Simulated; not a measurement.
## KRbLi2S2: complex band structure

Aim: relax a made-up compound, KRbLi2S2, and see how good a tunnel barrier it would be. It is built by putting Rb for part of the K in the KLiS structure of space group P4/nmm, with the volume rescaled by atomic radii. The parent structure comes from the Materials Project.

Method: LDA DFT, plane waves, PAW files, in the first sound run; inputs show where later runs differ.

The structure was built from a prototype and need not be the compound's stable phase.

## Step 1: The starting structure

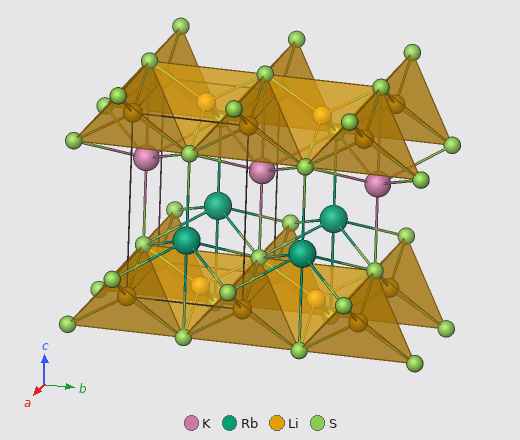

The starting structure, seen slightly off an axis (potassium pink, rubidium teal, lithium orange, sulfur green). 1×2×1 cells are drawn. Some periodic images of atoms are drawn too.

## Step 2: Cell and atoms at rest

The substituted atoms don't fit the parent's cell, so cell and atoms relax together. A small smearing keeps the run stable in case the gap closes on the way.

File input.yaml:

```yaml
crystal:
  lattice:
    - [4.3701670768, 0.0, 0.0]
    - [0.0, 4.3701670768, 0.0]
    - [0.0, 0.0, 7.0359651403]
  atoms:
    - { symbol: K, position: [0.5, 0.0, 0.66023995] }
    - { symbol: Rb, position: [0.0, 0.5, 0.33976005] }
    - { symbol: Li, position: [0.5, 0.5, 0.0] }
    - { symbol: Li, position: [0.0, 0.0, 0.0] }
    - { symbol: S, position: [0.5, 0.0, 0.1872725] }
    - { symbol: S, position: [0.0, 0.5, 0.8127275] }
kpoints:
  mp_grid: { grid: [6, 6, 4] }
scf:
  occupations: { method: gaussian, width: 0.03 }
hamiltonian:
  xc: lda
output:
  forces: true
  stress: true
relax:
  f_tol: 0.02
  max_steps: 60
  cell: {}
```

Run with:

```sh
> dft run input.yaml --threads 2 --pin off --max-ram 4096MiB --backend cpu --events-out ev --progress --plain --runs-dir out
```

Numbers of over 12 decimals in the logs are rounded to 6 here.

The program printed:

```text
Engine: dft, aarch64-unknown-linux-gnu
Pseudopotentials: kind: paw
Pseudopotential: K, paw, valence charge 9, recommended cutoff 420 eV (normal), K.paw
Pseudopotential: Rb, paw, valence charge 9, recommended cutoff 420 eV (normal), Rb.paw
Pseudopotential: Li, paw, valence charge 3, recommended cutoff 420 eV (normal), Li.paw
Pseudopotential: S, paw, valence charge 6, recommended cutoff 420 eV (normal), S.paw
Functional definition: SPW92
  exchange = slater_x
  correlation = pw_c
Crystal: 6 atoms, lattice volume = 134.375 Å³
Basis set: ecut = 420 eV, 2607 PW (Γ)
Bands: 24, of which v1, the nominal top of the filled ones, is band 18 counted from 1 (17 counted from 0)
Symmetry: 8 space group operations
Space group: P4mm (ITA 99), of the structure as read, at distance tolerance 5.1e-5 Å
k-points: 30 of 144 (time reversal used)
Non-local potential: K, projectors of the file, l = 0: 3, l = 1: 2, l = 2: 2
Non-local potential: Rb, projectors of the file, l = 0: 3, l = 1: 2, l = 2: 2
Non-local potential: Li, projectors of the file, l = 0: 3, l = 1: 2, l = 2: 1
Non-local potential: S, projectors of the file, l = 0: 2, l = 1: 2, l = 2: 2
PAW form: soft (Blöchl's): semilocal exchange-correlation on the pseudo side does not see the compensation charge
PAW frozen core: K, regenerated for the run's functional, and the local potential with it (the file was generated under x = pbe(κ = 0.804, μ = 0.219515), c = pbe(β = 0.066725))
PAW frozen core: Rb, regenerated for the run's functional, and the local potential with it (the file was generated under x = pbe(κ = 0.804, μ = 0.219515), c = pbe(β = 0.066725))
PAW frozen core: S, regenerated for the run's functional, and the local potential with it (the file was generated under x = pbe(κ = 0.804, μ = 0.219515), c = pbe(β = 0.066725))
PAW one-centre angular grid: K, 110 points (default); XC on 64 Gauss nodes
PAW one-centre angular grid: Rb, 110 points (default); XC on 64 Gauss nodes
PAW one-centre angular grid: Li, 110 points (default); XC on 64 Gauss nodes
PAW one-centre angular grid: S, 110 points (default); XC on 64 Gauss nodes
Initial density: superposition of atomic densities (neutral atoms: chi_scale 0, normalization atom), corrected by the library's trained network
Initial wavefunctions: pseudopotential atomic-orbital guess
Functional: x = slater, c = lda
SCF iter   1: F=—  HF=-6817.108500 eV  |F-HF|=—  |Δ(HF+E_count)|=         —  Δρ=5.89e-3  dr2=5.23e-2  ethr=1.77e-3  ⟨swp⟩=7.4  Hψ=3777  notcnv=0
preconditioner: auto → Resta (q_TF=auto, 2.191 Å⁻¹)  ε∞=3.0  [insulator: Δε(μ)=2.679 eV  Ē_g=12.017 eV  σ=0.030 eV  W_gap=1.00  n_scr=20 (ndim 8)  ℏωp=17.0 eV  f_vac=0.024  D(μ)=0.00/eV (n_scr^D=0)  ε∞_Penn≈3.0]
SCF iter   2: F=—  HF=-6817.089077 eV  |F-HF|=—  |Δ(HF+E_count)|=   1.94e-2  Δρ=2.89e-3  dr2=8.70e-3  ethr=1.45e-4  ⟨swp⟩=3.0  Hψ=1555  notcnv=0  defer=48
SCF iter   3: F=—  HF=-6817.085433 eV  |F-HF|=—  |Δ(HF+E_count)|=   3.64e-3  Δρ=5.86e-4  dr2=5.42e-4  ethr=2.42e-5  ⟨swp⟩=2.1  Hψ=1180  notcnv=0  defer=50
SCF iter   4: F=—  HF=-6817.085357 eV  |F-HF|=—  |Δ(HF+E_count)|=   7.52e-5  Δρ=1.27e-4  dr2=2.51e-5  ethr=1.51e-6  ⟨swp⟩=2.0  Hψ=836  notcnv=0  defer=50
SCF iter   5: F=—  HF=-6817.085363 eV  |F-HF|=—  |Δ(HF+E_count)|=   5.28e-6  Δρ=2.70e-5  dr2=1.19e-6  ethr=6.98e-8  ⟨swp⟩=2.1  Hψ=1037  notcnv=0  defer=50
SCF iter   6: F=—  HF=-6817.085363 eV  |F-HF|=—  |Δ(HF+E_count)|=   7.87e-7  Δρ=7.67e-6  dr2=1.60e-7  ethr=2.78e-10  ⟨swp⟩=5.0  Hψ=2617  notcnv=0
SCF iter   7: F=-6817.085363 eV  HF=-6817.085363 eV  |F-HF|=4.12e-10  |Δ(HF+E_count)|=   1.26e-8  Δρ=1.98e-6  dr2=5.92e-9  ethr=2.78e-10  ⟨swp⟩=4.1  Hψ=2178  notcnv=0
SCF 1 converged in 7 iterations: F = -6817.085363 eV  dr2 = 5.92e-9
  greatest PAW one-centre occupation: 1.000 electrons in one spin orbital (limit 2), on the Li atom at site 3 (counted from 0), in its partial waves of l = 0
relax step   1: F+E_penalty+E_count = -6817.08536341 eV  Δ(F+E_penalty+E_count) = +0.000e0 eV  max|allowed force component| = 2.505e-1 eV/Å  Δτ_max = 0.0000 Å  P = -2.244 GPa  Ω = 134.375 Å³  (7 SCF iters, dr2 threshold 1.00e-7 eV, accepted)
Crystal: 6 atoms, lattice volume = 126.733 Å³
Basis set: ecut = 420 eV, 2511 PW (Γ)
Initial density: handed on by an earlier stage of this run
Initial wavefunctions: those handed on with the density
iter 1 solved again at ethr=2.01e-5 eV; its pass at ethr=3.10e-3 eV (dr2=7.24e-3 eV) is discarded
SCF iter   1: F=—  HF=-6817.169657 eV  |F-HF|=—  |Δ(HF+E_count)|=         —  Δρ=1.72e-3  dr2=7.34e-3  ethr=2.01e-5  ⟨swp⟩=2.9  Hψ=4650  notcnv=0
preconditioner: auto → Resta (q_TF=auto, 2.212 Å⁻¹)  ε∞=3.1  [insulator: Δε(μ)=2.972 eV  Ē_g=12.189 eV  σ=0.030 eV  W_gap=1.00  n_scr=20 (ndim 8)  ℏωp=17.5 eV  f_vac=0.010  D(μ)=0.00/eV (n_scr^D=0)  ε∞_Penn≈3.1]
SCF iter   2: F=—  HF=-6817.167718 eV  |F-HF|=—  |Δ(HF+E_count)|=   1.94e-3  Δρ=7.99e-4  dr2=1.50e-3  ethr=2.01e-5  ⟨swp⟩=2.1  Hψ=983  notcnv=0
SCF iter   3: F=—  HF=-6817.167329 eV  |F-HF|=—  |Δ(HF+E_count)|=   3.89e-4  Δρ=1.81e-4  dr2=7.24e-5  ethr=4.16e-6  ⟨swp⟩=2.2  Hψ=1015  notcnv=0
SCF iter   4: F=—  HF=-6817.167320 eV  |F-HF|=—  |Δ(HF+E_count)|=   8.49e-6  Δρ=5.31e-5  dr2=4.41e-6  ethr=2.01e-7  ⟨swp⟩=2.0  Hψ=938  notcnv=0
SCF iter   5: F=-6817.167321 eV  HF=-6817.167321 eV  |F-HF|=7.32e-8  |Δ(HF+E_count)|=   1.21e-7  Δρ=1.38e-5  dr2=2.74e-7  ethr=1.67e-9  ⟨swp⟩=5.0  Hψ=2610  notcnv=0
SCF 2 converged in 5 iterations: F = -6817.167321 eV  dr2 = 2.74e-7
relax step   2: F+E_penalty+E_count = -6817.16732068 eV  Δ(F+E_penalty+E_count) = -8.196e-2 eV  max|allowed force component| = 8.935e-2 eV/Å  Δτ_max = 0.0407 Å  P = -0.539 GPa  Ω = 126.733 Å³  energy of the carried Pulay correction = +2.487e-4 eV  (5 SCF iters, dr2 threshold 6.00e-7 eV, accepted)
Crystal: 6 atoms, lattice volume = 124.334 Å³
Basis set: ecut = 420 eV, 2391 PW (Γ)
iter 1 solved again at ethr=4.66e-6 eV; its pass at ethr=3.10e-3 eV (dr2=1.68e-3 eV) is discarded
SCF iter   1: F=—  HF=-6817.172414 eV  |F-HF|=—  |Δ(HF+E_count)|=         —  Δρ=6.10e-4  dr2=1.69e-3  ethr=4.66e-6  ⟨swp⟩=1.7  Hψ=4089  notcnv=0
preconditioner: auto → Resta (q_TF=auto, 2.219 Å⁻¹)  ε∞=3.1  [insulator: Δε(μ)=3.050 eV  Ē_g=12.237 eV  σ=0.030 eV  W_gap=1.00  n_scr=20 (ndim 8)  ℏωp=17.6 eV  f_vac=0.012  D(μ)=0.00/eV (n_scr^D=0)  ε∞_Penn≈3.1]
SCF iter   2: F=—  HF=-6817.172026 eV  |F-HF|=—  |Δ(HF+E_count)|=   3.88e-4  Δρ=2.97e-4  dr2=2.75e-4  ethr=4.66e-6  ⟨swp⟩=2.0  Hψ=862  notcnv=0
SCF iter   3: F=—  HF=-6817.171959 eV  |F-HF|=—  |Δ(HF+E_count)|=   6.65e-5  Δρ=9.58e-5  dr2=2.20e-5  ethr=7.64e-7  ⟨swp⟩=2.1  Hψ=871  notcnv=0
SCF iter   4: F=—  HF=-6817.171956 eV  |F-HF|=—  |Δ(HF+E_count)|=   3.13e-6  Δρ=1.86e-5  dr2=6.12e-7  ethr=6.12e-8  ⟨swp⟩=2.2  Hψ=920  notcnv=0
SCF iter   5: F=-6817.171956 eV  HF=-6817.171956 eV  |F-HF|=4.42e-9  |Δ(HF+E_count)|=   1.47e-7  Δρ=5.06e-6  dr2=4.11e-8  ethr=1.67e-9  ⟨swp⟩=4.5  Hψ=2342  notcnv=0
SCF 3 converged in 5 iterations: F = -6817.171956 eV  dr2 = 4.11e-8
relax step   3: F+E_penalty+E_count = -6817.17195638 eV  Δ(F+E_penalty+E_count) = -4.636e-3 eV  max|allowed force component| = 3.167e-2 eV/Å  Δτ_max = 0.0190 Å  P = +0.163 GPa  Ω = 124.334 Å³  energy of the carried Pulay correction = +3.298e-4 eV  (5 SCF iters, dr2 threshold 6.00e-7 eV, accepted)
[...]
relax step   4: F+E_penalty+E_count = -6817.17245911 eV  Δ(F+E_penalty+E_count) = -5.027e-4 eV  max|allowed force component| = 1.285e-2 eV/Å  Δτ_max = 0.0082 Å  P = +0.019 GPa  Ω = 124.846 Å³  energy of the carried Pulay correction = +3.124e-4 eV  (5 SCF iters, dr2 threshold 8.75e-8 eV, accepted)
[...]
relax step   5: F+E_penalty+E_count = -6817.17251524 eV  Δ(F+E_penalty+E_count) = -5.614e-5 eV  max|allowed force component| = 2.253e-3 eV/Å  Δτ_max = 0.0022 Å  P = +0.000 GPa  Ω = 124.931 Å³  energy of the carried Pulay correction = +3.095e-4 eV  (4 SCF iters, dr2 threshold 7.91e-9 eV, accepted)
Initial wavefunctions: pseudopotential atomic-orbital guess (no wavefunctions were taken with the density)
iter 1 solved again at ethr=1.35e-7 eV; its pass at ethr=3.10e-3 eV (dr2=4.86e-5 eV) is discarded
SCF iter   1: F=—  HF=-6817.172224 eV  |F-HF|=—  |Δ(HF+E_count)|=         —  Δρ=3.86e-5  dr2=2.30e-7  ethr=1.35e-7  ⟨swp⟩=3.8  Hψ=5778  notcnv=0
preconditioner: auto → Resta (q_TF=auto, 2.217 Å⁻¹)  ε∞=3.1  [insulator: Δε(μ)=3.006 eV  Ē_g=12.223 eV  σ=0.030 eV  W_gap=1.00  n_scr=20 (ndim 8)  ℏωp=17.6 eV  f_vac=0.014  D(μ)=0.00/eV (n_scr^D=0)  ε∞_Penn≈3.1]
SCF iter   2: F=—  HF=-6817.172229 eV  |F-HF|=—  |Δ(HF+E_count)|=   4.77e-6  Δρ=2.00e-5  dr2=6.11e-8  ethr=6.38e-10  ⟨swp⟩=2.0  Hψ=1209  notcnv=0
SCF iter   3: F=—  HF=-6817.172229 eV  |F-HF|=—  |Δ(HF+E_count)|=   3.94e-8  Δρ=1.41e-6  dr2=1.95e-9  ethr=1.70e-10  ⟨swp⟩=2.8  Hψ=1194  notcnv=0
SCF iter   4: F=-6817.172229 eV  HF=-6817.172229 eV  |F-HF|=2.73e-12  |Δ(HF+E_count)|=  4.27e-10  Δρ=2.62e-7  dr2=5.51e-11  ethr=1.00e-12  ⟨swp⟩=4.0  Hψ=3075  notcnv=0
SCF 6 converged in 4 iterations: F = -6817.172229 eV  dr2 = 5.51e-11
relax step   6: F+E_penalty+E_count = -6817.17222888 eV  Δ(F+E_penalty+E_count) = +2.864e-4 eV  max|allowed force component| = 2.207e-3 eV/Å  Δτ_max = 0.0000 Å  P = -0.000 GPa  Ω = 124.931 Å³  stress off target by 2.38e-2 GPa  SCF on the basis re-selected at this cell (its energy is not comparable with the rows above)  (4 SCF iters)
basis re-selected at this cell: Δ(F+E_penalty+E_count) = +2.864e-4 eV, ΔP = -0.000 GPa vs the last step (what re-selecting the basis moved, of the pressure what is left beyond the Pulay correction that the steps carried, after the strain that the cell walked since its last selection, with what the two solves' SCF thresholds leave and, on support functions, any second-order correction that the steps lacked; it is no m [...]
SCF converged after 4 iterations
Free energy (F): -6817.172229 eV
Harris-Foulkes:  -6817.172229 eV  (|F-HF|=2.73e-12)
Internal energy: -6817.172229 eV  (E = F + TS)
E sigma→0 (E₀):  -6817.172229 eV
Fermi energy:    5.825340 eV
--- Per-component energies (eV) ---
  E_band       = -318.977007
  E_kinetic    = 710.542376
  E_local      = -1441.324256  (includes V_loc(G=0)·N_el)
  E_nonlocal   = 185.765480
  E_hartree    = 419.425806
  E_xc         = -479.813526
  E_vxc        = -508.343657  (∫ρ·V_xc dr)
  E_paw        = -4441.101600  (= ΣΔE_a)
  E_vpaw       = -104.468683  (= ΣTr[D̂ρ^β])
  E_aug_tail   = 0.000021  (compensation charges beyond the density's cutoff)
  E_ewald      = -1771.501684
  E_core_change = 0.835154  (= ΣΔE_core)
  E_smearing   = -0.000000  (= −TS)
  E_closure    = 0.000000  (closes the sum)
  Σ components = -6817.172229   (vs F -6817.172229, Δ=0.00e0)
--- Forces (eV/Å), atoms counted from 1 ---
  atom   1  K      0.00000000    -0.00000000    -0.00019045
  atom   2  Rb    -0.00000000     0.00000000     0.00037349
  atom   3  Li     0.00000000    -0.00000000     0.00167509
  atom   4  Li    -0.00000000     0.00000000     0.00167509
  atom   5  S     -0.00000000     0.00000000    -0.00220791
  atom   6  S     -0.00000000    -0.00000000    -0.00132881
  max |Σ_I F_I| component: 3.51e-6 eV/Å
--- Stress (GPa, compression-positive) ---
       -0.012219      -0.000000       0.000000
       -0.000000      -0.012219       0.000000
        0.000000       0.000000       0.023759
  P = ⅓ Tr σ = -0.0002 GPa (-0.002 kbar)
--- Relaxed structure (5 steps of the walk, 5 accepted, 1 SCFs on fresh bases) ---
  F+E_penalty+E_count = -6817.17222888 eV   max|allowed force component| = 2.207e-3 eV/Å   (the final SCF, on the basis selected at the relaxed cell)
  cell:  # Å, volume = 124.9309 Å³
    - [4.242223, 0, 0]
    - [0, 4.242223, 0.0]
    - [0, 0.0, 6.941976]
  atoms:
    - { symbol: K, position: [0.5, 0, 0.665521] }
    - { symbol: Rb, position: [0, 0.5, 0.346175] }
    - { symbol: Li, position: [0.5, 0.5, -0.00204565] }
    - { symbol: Li, position: [0, 0, -0.00204565] }
    - { symbol: S, position: [0.5, 0, 0.178337] }
    - { symbol: S, position: [0, 0.5, 0.814059] }
```

It took 18 s on 2 threads of Arm Neoverse V2, shared host; peak memory 0.38 GiB.

Step by step:

```tsv
step	energy less that of the first step (eV)	largest force component (eV/Å)	pressure (GPa)	volume (Å³)
1	0.0000	0.2505	-2.24	134.38
2	-0.0820	0.0894	-0.54	126.73
3	-0.0866	0.0317	0.16	124.33
4	-0.0871	0.0129	0.02	124.85
5	-0.0872	0.0023	0.00	124.93
6*	-0.0869	0.0022	0.00	124.93
```

Relaxation steps marked * repeat the geometry before them on a plane-wave basis chosen anew for their cell, so energy and pressure can jump there.

Forces are held to the 8 operations that the run works with; a distortion that breaks them can't arise in this run.

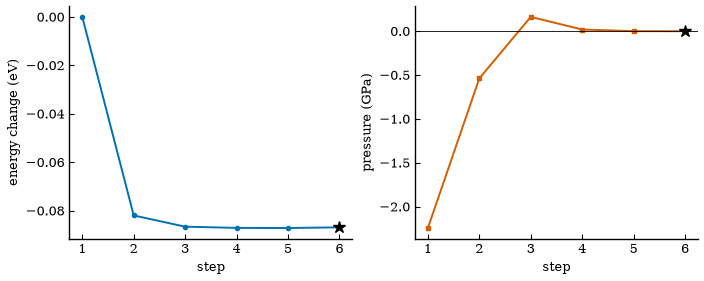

Energy and pressure along the relaxation. Stars mark steps on a basis chosen anew.

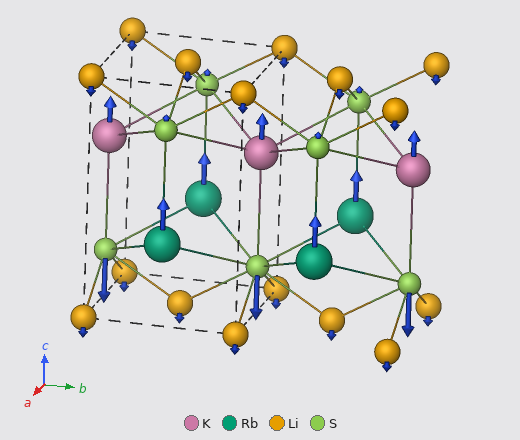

Displacements in the relaxation, exaggerated, measured against the changing cell; the longest in the cell stands for 0.06 Å. 1×2×1 cells are drawn. Some periodic images of atoms are drawn too.

```tsv
conventional cell, symmetrised	before	after	change
a (Å)	4.370	4.242	-2.9 %
b (Å)	4.370	4.242	-2.9 %
c (Å)	7.036	6.942	-1.3 %
volume (Å³/atom)	22.40	20.82	-7.0 %
```

The atoms that moved most (Å, as changes of fractional coordinates times the final cell):

```tsv
atom	dx	dy	dz	length
S5	0.000	0.000	-0.062	0.062
Rb2	0.000	0.000	0.045	0.045
K1	0.000	0.000	0.037	0.037
Li3	0.000	0.000	-0.014	0.014
Li4	0.000	0.000	-0.014	0.014
S6	0.000	0.000	0.009	0.009
```

The relaxed structure:

```xyz
6
Lattice="4.2422 0.0000 0.0000 0.0000 4.2422 0.0000 0.0000 0.0000 6.9420" Properties=species:S:1:pos:R:3 pbc="T T T"
K     2.1211    0.0000    4.6200
Rb    0.0000    2.1211    2.4031
Li    2.1211    2.1211   -0.0142
Li    0.0000    0.0000   -0.0142
S     2.1211    0.0000    1.2380
S     0.0000    2.1211    5.6512
```

This step gave:

```
free energy  : -6817.1722 eV
Fermi energy : 5.825 eV
pressure     : -2.26e-4 GPa
```

The largest force component on a free atom ends at 0.0022 eV/Å.

## Step 3: The bulk crystal and its band edges

The energy window and the wavevectors of the next steps follow from the band edges, so these are searched first, off the mesh as well.

File input.yaml:

```yaml
crystal:
  lattice:
    - [4.2422226849, 0.0, 0.0]
    - [0.0, 4.2422226849, 0.0]
    - [0.0, 0.0, 6.9419760643]
  atoms:
    - { symbol: K, position: [0.5, 0.0, 0.6655206933] }
    - { symbol: Rb, position: [0.0, 0.5, 0.3461750585] }
    - { symbol: Li, position: [0.5, 0.5, -0.0020456462] }
    - { symbol: Li, position: [0.0, 0.0, -0.0020456462] }
    - { symbol: S, position: [0.5, 0.0, 0.1783368857] }
    - { symbol: S, position: [0.0, 0.5, 0.8140586549] }
kpoints:
  mp_grid: { grid: [6, 6, 4] }
  band_path: { path: [VBM, CBM], npoints: 30 }
scf:
  occupations: { method: fixed }
hamiltonian:
  xc: lda
output:
  eigenvalues: true
  write_potential: true
  write_density: true
  volumetric_format: npy
  elf: true
```

The program printed:

```text
[...]
Crystal: 6 atoms, lattice volume = 124.931 Å³
Basis set: ecut = 420 eV, 2423 PW (Γ)
Bands: 24, of which v1, the nominal top of the filled ones, is band 18 counted from 1 (17 counted from 0)
Symmetry: 8 space group operations
[...]
k-points: 30 of 144 (time reversal used)
[...]
SCF iter   1: F=—  HF=-6817.195647 eV  |F-HF|=—  |Δ(HF+E_count)|=         —  Δρ=6.18e-3  dr2=5.27e-2  ethr=1.77e-3  ⟨swp⟩=4.9  Hψ=2860  notcnv=0  defer=116
[...]
SCF iter   7: F=-6817.172229 eV  HF=-6817.172229 eV  |F-HF|=8.18e-10  |Δ(HF+E_count)|=   2.36e-9  Δρ=1.68e-6  dr2=3.35e-9  ethr=2.78e-10  ⟨swp⟩=2.8  Hψ=1338  notcnv=0
SCF 1 converged in 7 iterations: F = -6817.172229 eV  dr2 = 3.35e-9
[...]
NSCF: frozen V_eff on 40 k-points
[...]
SCF converged after 7 iterations
Free energy (F): -6817.172229 eV
[...]
Internal energy: -6817.172229 eV  (E = F + TS)
E sigma→0 (E₀):  -6817.172229 eV
Fermi energy:    4.321992 eV
[...]
--- Band table (eV; the first three rows and the last of 30) ---
  k-point 0: bands = [... 14 lower, 3.1792, 3.9450, 4.2413, 4.2413, 7.3285, 7.8482, 8.7200, 9.0462, ... 2 higher]
  k-point 1: bands = [... 14 lower, 3.1427, 3.6103, 4.2831, 4.2831, 7.7956, 7.8874, 9.1174, 9.1437, ... 2 higher]
  k-point 2: bands = [... 14 lower, 3.1088, 3.3142, 4.3220, 4.3220, 7.7490, 8.5710, 9.2371, 9.5516, ... 2 higher]
  k-point 29: bands = [... 14 lower, 2.9096, 2.9387, 3.4405, 3.4405, 9.0181, 9.0181, 10.0907, 10.5586, ... 2 higher]
```

It took 17 s on 2 threads; peak memory 0.36 GiB; 33 s of CPU time.

Numbers from this step:

- Fermi energy: 4.322 eV
- gap on the k-mesh: 3.006 eV
- gap on path: 3.006 eV, by band count; negative where bands overlap
- direct gap on path: 3.087 eV
- edge places on path: 0, 0.4526 1/A along the path

Electronic bands along the path, in eV, zero at the Fermi level (highest filled level under fixed occupations); v1 is the highest filled band, c1 the lowest empty one:

```tsv
point	v4	v3	v2	v1	c1	c2	c3	c4
VBM	-1.21	-1.01	0.00	0.00	3.43	4.25	4.92	5.23
CBM	-1.14	-0.38	-0.08	-0.08	3.01	3.53	4.40	4.72
```

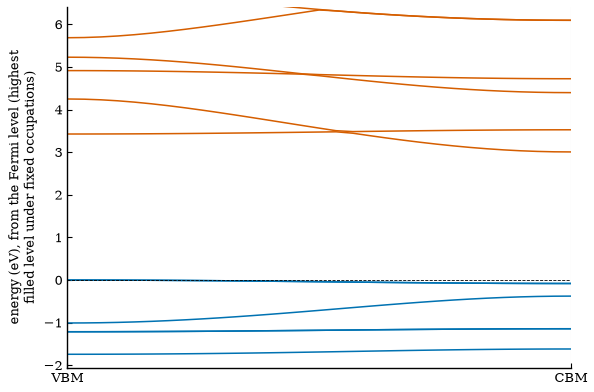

Electronic bands along the path; lines of filled and empty bands in two colours.

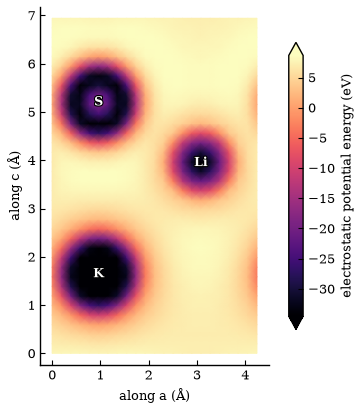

Electrostatic potential energy in the ac plane at fractional y = 0.000, with atoms of K and Li and S within 0.2 Å of it. With pseudopotentials it is smooth inside the atoms' cores, unlike the true potential. The map starts off the cell's origin, so that atoms lie inside it.

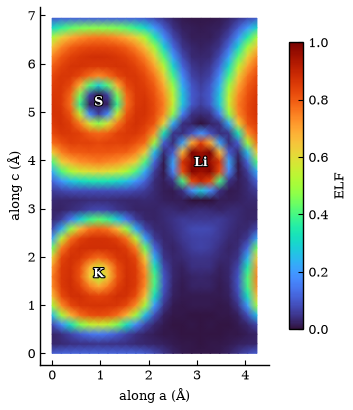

ELF in the ac plane at fractional y = 0.000, with atoms of K and Li and S within 0.2 Å of it. It is the smooth field of the valence electrons, not physical close to the nuclei. The map starts off the cell's origin, so that atoms lie inside it.

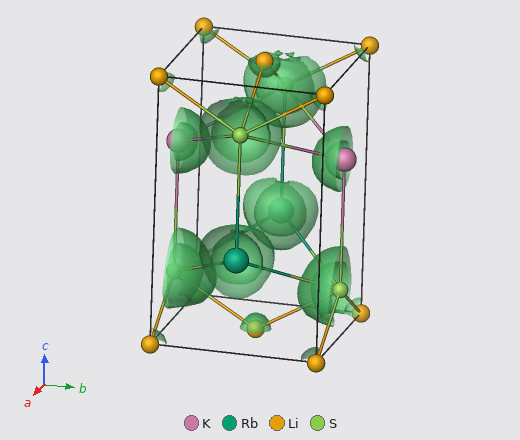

Surface of ELF = 0.85.

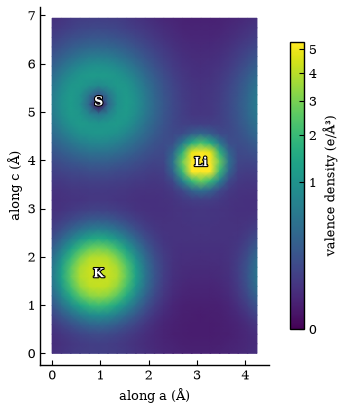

Valence density in the ac plane at fractional y = 0.000, with atoms of K and Li and S within 0.2 Å of it. It is the smooth field of the valence electrons, not physical close to the nuclei. The map starts off the cell's origin, so that atoms lie inside it. The colour scale is stretched toward low values.

The searched edges give 3.01 eV, as on the mesh.

(Continued in part 2 of 3.)

[Logs are printed without paths, hosts, clocks, repeated set-up lines and the standing remarks that a program may print on its own settings, such as how far it seeks lower states.]

[Hosts, paths, dates, database ids (printed as entryN), source tags and the programs' standing remarks are cut or masked in the printed files.]
